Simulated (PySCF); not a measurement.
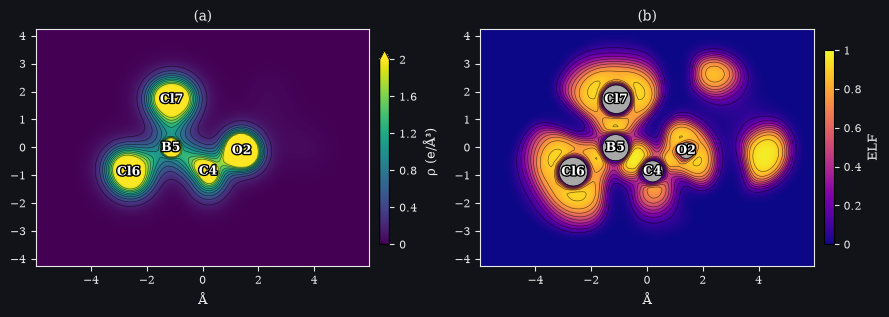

Figure. C2H8AlBCl2O (SMILES C[O+]([AlH3-])CB(Cl)Cl). (a) electron density; (b) ELF on the plane of atoms C4, B5 and Cl7. Grey discs cover the atomic cores in the ELF map.

Geometry: PBE0-D3(BJ)/def2-SVP.

These are results of PBE0/pcSseg-1, SCF density, gas phase, non-relativistic (PySCF), not measurements.

```yaml
atoms:
  - { symbol: C, position_ang: [-0.3276, 1.4923, -0.5844] }
  - { symbol: O, position_ang: [-0.3691, 0.2643, 0.1242] }
  - { symbol: Al, position_ang: [-1.8691, -1.0309, -0.1787] }
  - { symbol: C, position_ang: [0.7823, -0.0365, 0.9047] }
  - { symbol: B, position_ang: [2.0075, -0.6357, 0.1145] }
  - { symbol: Cl, position_ang: [3.4806, -0.9289, 1.0019] }
  - { symbol: Cl, position_ang: [1.8972, -1.0370, -1.5717] }
  - { symbol: H, position_ang: [-0.2498, 2.3313, 0.1253] }
  - { symbol: H, position_ang: [0.5205, 1.5046, -1.2859] }
  - { symbol: H, position_ang: [-1.2652, 1.5749, -1.1478] }
  - { symbol: H, position_ang: [-1.2864, -2.1946, 0.7634] }
  - { symbol: H, position_ang: [-1.7820, -1.2216, -1.7680] }
  - { symbol: H, position_ang: [-3.0971, -0.1536, 0.3657] }
  - { symbol: H, position_ang: [0.4698, -0.7991, 1.6393] }
  - { symbol: H, position_ang: [1.0736, 0.8535, 1.4907] }
```

### Interpret the plot.

- The section cuts through O, C, B and Cl sites.
- C–O (1.42 Å): ρ at the midpoint is about 2 e/Å³, with its minimum of 1.7 e/Å³ about 0.5 Å from C; the ELF peaks at about 0.90 between the atoms, as expected for a polar covalent bond.
- C–B (1.58 Å): ρ at the midpoint is about 1.4 e/Å³; the ELF peaks at about 1 between the atoms, as expected for a shared electron pair.
- B–Cl (1.74 Å): ρ is about 1.4 e/Å³ halfway; the ELF peaks at about 0.90 between the atoms (a shared but strongly polarised pair).
- The ELF also peaks beside Cl6, O2 and Cl7, away from the bonds: lone-pair regions.

The PBE0/pcSseg-1 NMR shielding run behind this (15 atoms in its input) took 40 s of wall time on one thread of AMD EPYC 7R43, with a peak memory of 0.83 GiB. The host was shared, so the time is rough.
